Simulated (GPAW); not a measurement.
# Work function of VGe2As4 monolayer at several levels, part 3 of 3

Aim: the work function of both faces of VGe2As4 monolayer, and its spread over functionals and bases.

GPAW 26.7.0; GPAW, PAW setups; layer in a repeated cell with vacuum, relaxation of atoms and in-plane cell (the session's first sound run).

So far, upper work function (eV): step 3 (the slab's potential, PBE, GPAW) 4.98; step 6 (self-consistent run: xc = "vdW-DF2", GPAW, PAW setups, GPAW) 5.29; step 7 (OptPBE vdW: xc = "optPBE-vdW", GPAW, PAW setups, GPAW) 5.17; step 8 (self-consistent run: xc = "LDA") 5.24; step 9 (real-space grid: mode = "fd", PBE, GPAW) 4.98.

**10. Atomic orbitals: mode = "lcao"**

Level of this step: GPAW, PAW setups; slab in vacuum (GPAW).

Atom-centred orbitals end a few angstrom from the surface, which tests how much the density's tail matters.

The input, run.py:

```python
import json
import numpy as np
from ase import Atoms
from gpaw import GPAW

slab = Atoms(
    ['As', 'Ge', 'As', 'V', 'As', 'Ge', 'As'],
    positions=[
        [-0.00000, 0.00000, 9.00000],
        [-0.00000, 2.14635, 10.17610],
        [-0.00000, 2.14635, 12.64435],
        [0.00000, -0.00000, 14.04805],
        [-0.00000, 2.14635, 15.45175],
        [-0.00000, 2.14635, 17.91999],
        [0.00000, -0.00000, 19.09609]],
    cell=[[3.71759, -0.0, 0.0], [-1.85879, 3.21952, 0.0], [0.0, 0.0, 28.0961]],
    pbc=[True, True, False],
    magmoms=[0.0, 0.0, 0.0, 1.0, 0.0, 0.0, 0.0])

slab.calc = GPAW(mode='lcao', basis='dzp', h=0.18, xc='PBE', kpts={'size': (9, 9, 1), 'gamma': True},
                 occupations={'name': 'fermi-dirac', 'width': 0.05}, nbands='120%',
                 convergence={'density': 1e-05}, maxiter=200,
                 poissonsolver={'dipolelayer': 'xy'},
                 symmetry={'tolerance': 1e-3}, txt='slab.txt')
result = {}
energy = slab.get_potential_energy()
fermi = slab.calc.get_fermi_level()
v = slab.calc.get_electrostatic_potential().mean((0, 1)) - fermi
n = slab.calc.get_pseudo_density().mean((0, 1))
L = slab.cell[2, 2]
z = np.arange(len(v)) * L / len(v)
low, high = slab.positions[:, 2].min(), slab.positions[:, 2].max()
below, above = np.interp([low - 6.8, high + 6.8], z, v)
slopes = [np.interp(x, z, np.gradient(v, z)) for x in (low - 6.8, high + 6.8)]
eps = np.array([[slab.calc.get_eigenvalues(k, s) for k in range(len(slab.calc.get_ibz_k_points()))]
                for s in range(slab.calc.get_number_of_spins())]) - fermi
top, bottom = eps[eps < 0].max(), eps[eps > 0].min()
dipole = slab.get_dipole_moment()[2]
print(f'energy {energy:.4f} eV, Fermi level {fermi:.4f} eV, dipole {dipole:.5f} e A')
print(f'potential 6.8 A off the faces, from the Fermi level: lower {below:.4f} eV, upper {above:.4f} eV')
print(f'slope of the potential there: lower {slopes[0]:.5f}, upper {slopes[1]:.5f} eV/A')
print(f'nearest levels on the mesh: {top:.4f} and {bottom:.4f} eV')
print('magnetic moment', round(slab.get_magnetic_moment(), 3))
result.update(energy=energy, fermi=fermi, dipole=dipole, below=below, above=above, slopes=slopes, edges=[top, bottom],
              z=z.tolist(), v=v.tolist(), n=n.tolist(), positions=slab.positions.tolist(),
              forces=slab.get_forces(apply_constraint=False).tolist(), moments=slab.get_magnetic_moments().tolist())
json.dump(result, open('result.json', 'w'))
```

Started as:

```
$ OMP_NUM_THREADS=1 OPENBLAS_NUM_THREADS=1 python run.py
```

The log of the run:

```text
energy -35.5091 eV, Fermi level -4.7539 eV, dipole -0.00009 e A
potential 6.8 A off the faces, from the Fermi level: lower 4.7529 eV, upper 4.7549 eV
slope of the potential there: lower 0.00000, upper 0.00000 eV/A
nearest levels on the mesh: -0.0395 and 0.0027 eV
magnetic moment 0.941
```

Elapsed: 4.6 min, on 1 thread of Arm Neoverse V1, shared host; peak memory 0.36 GiB.

Numbers from this step:

* dipole along the normal: -9.28e-5 e·Å
* levels nearest the Fermi level on the mesh: -0.03948, 0.002653 eV from the Fermi level
* upper work function: 4.755 eV
* lower work function: 4.753 eV
* site moments: 6.49e-4, 0.006696, -0.05175, 0.9009, -0.05175, 0.006696, 6.49e-4 μB
* sum of the site moments: 0.8121 μB

The upper face's work function is 4.755 eV, against 4.985 eV in the first plane-wave PBE run at this geometry.

**11. Cost and result by level**

Times are for 1 thread of Arm Neoverse V1, shared host. Results by setting:

```
no.         run  upper work function (eV)  lower work function (eV)     time  memory (GiB)
  1          pw                     4.985                     4.983  3.5 min          0.37
  2      revPBE                     4.885                     4.883  3.5 min          0.37
  3        RPBE                     4.885                     4.883  3.4 min          0.36
  4     vdW DF2                     5.291                     5.289    4 min          0.59
  5  optPBE vdW                     5.172                     5.170    4 min          0.59
  6         LDA                     5.237                     5.235  3.2 min          0.35
  7          fd                     4.985                     4.983  8.2 min           1.0
  8        lcao                     4.755                     4.753  4.6 min          0.36
```

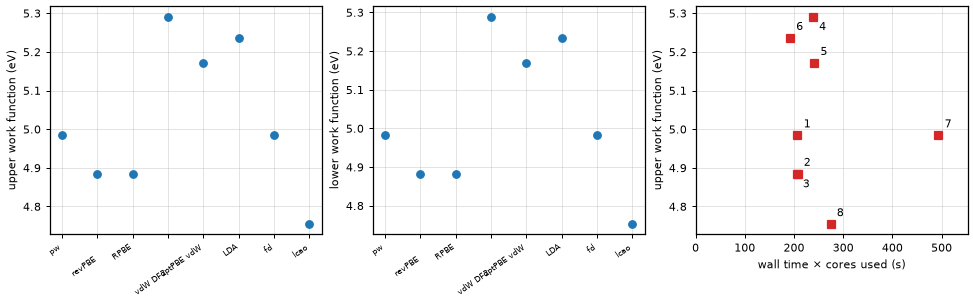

The series as plots; the last panel sets the first result against cost, with the runs numbered as in the table.

**12. Side by side**

Results and costs are gathered.

This step: comparison of work functions, dipole and cost (GPAW 26.7.0).

Ladder, by row:

```
      step  code  work function, upper (eV)  work function, lower (eV)  dipole (e Å)  wall time (s)  peak memory (GiB)  threads
        pw  GPAW                      4.985                      4.983      0.001521          207.1               0.37        1
    revPBE  GPAW                      4.885                      4.883      0.001517          207.2               0.37        1
      RPBE  GPAW                      4.885                      4.883      0.001515          205.1               0.36        1
   vdW-DF2  GPAW                      5.291                      5.289      0.001518          238.4               0.59        1
optPBE-vdW  GPAW                      5.172                       5.17      0.001518          241.1               0.59        1
       LDA  GPAW                      5.237                      5.235      0.001538          191.7               0.35        1
        fd  GPAW                      4.985                      4.983      -9.31e-5          493.5               1.04        1
      lcao  GPAW                      4.755                      4.753      -9.28e-5          274.3               0.36        1
```

**13. What came out**

```json
{
 "work function, both faces": "4.98 eV",
 "dipole along the normal": "0.0015 e Å, near the numerical noise"
}
```

**Reading.** With plane waves and PBE the work function is 4.98 eV on the upper face and 4.98 eV on the lower. Over the sound runs of the table the upper face's work function spans 4.755 (lcao) to 5.291 eV (vdW-DF2). Atomic orbitals miss the plane-wave value by -0.23 eV, since they describe the tail of the density in the vacuum poorly. The small printed dipole stands for a step of -23 meV from the lower to the upper face, and the probes find 2.0 meV; values this small are near the numerical noise of both. One magnetic start was tried; another order may lie lower. The layer's cell and atoms come from the relaxation; spin-orbit coupling and temperature are left out.

[Logs are printed without paths, hosts, clocks, repeated set-up lines and the standing remarks that a program may print on its own settings, such as how far it seeks lower states.]

[Hosts, paths, dates, database ids (printed as entryN), source tags and the programs' standing remarks are cut or masked in the printed files.]
